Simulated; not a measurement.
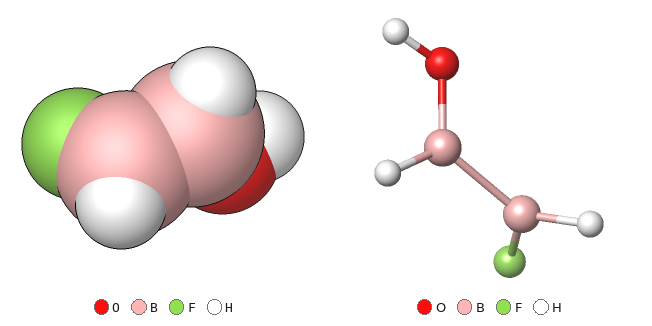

The same structure drawn twice, from different directions.

What does the picture show?

Formula B2FH3O. The point group is C1. Coordination: 1 O bent; 2 B trigonal planar.

More results for the same structure follow; atom numbers are the same in all pictures, views and colours differ. The geometry was computed by an optimisation with PBE0-D4/def2-TZVP. No frequency run is at hand to confirm it as a minimum.

## Electronic properties

No frequency run is at hand to confirm it as a minimum. Method: RHF-CCSD(T), frozen core/def2-TZVPP.

Estimate the T1 diagnostic.

0.015.

## Charges

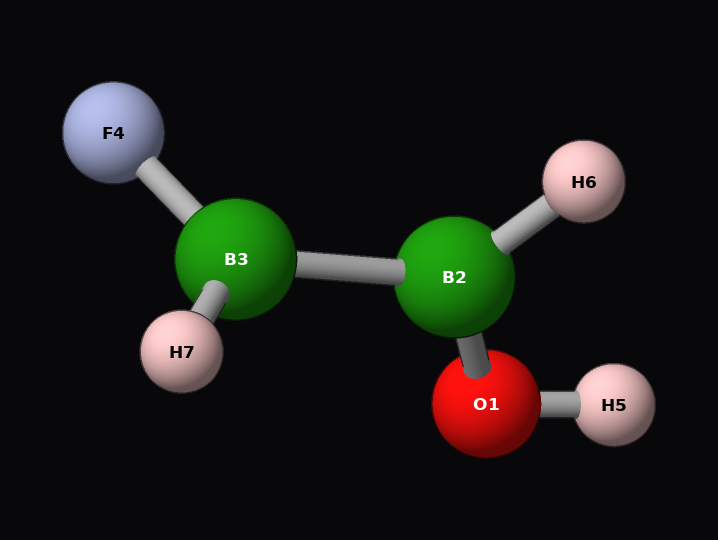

The questions are on Mulliken charges. No frequency run is at hand to confirm it as a minimum. Method: RKS PBE0-D4/def2-TZVP.

Which atom carries the highest charge (most positive or least negative)?

H5 (0.33 e).

And the lowest?

O1 (−0.37 e).

Give the Mulliken charges atom by atom.

| atom | value (e) |
| --- | --- |
| O1 | −0.37 |
| B2 | 0.07 |
| B3 | 0.21 |
| F4 | −0.22 |
| H5 | 0.33 |
| H6 | −0.01 |
| H7 | −0.01 |

## Dipole moment

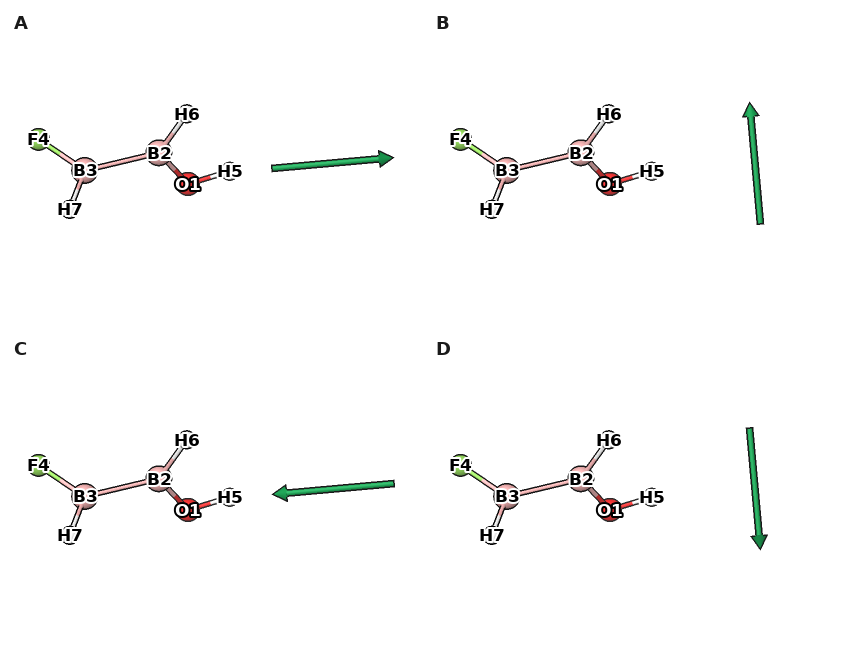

The same molecule four times, each with an arrow. No frequency run is at hand to confirm it as a minimum. Level of theory: RKS PBE0-D4/def2-TZVP.

Which arrow points along the dipole moment, from the negative to the positive end?

A. The dipole moment is 2.20 D; it points from the side of F4 to the side of H5 (the outermost atoms at the two ends).

Mulliken values depend strongly on the basis set and can even reverse the polarity of a bond.

Wall-clock times with 7 atoms in the input: PBE0-D4/def2-TZVP, 14 s; CCSD(T)/def2-TZVPP, 29 s. They ran on 2 threads of Arm Neoverse V2. Launch command: `dft run in.yaml --threads 2 --pin off --events-out ev --progress --plain --max-ram 4352MiB`. Each time covers all that its run computed. The hosts were shared, and the program was a development build.
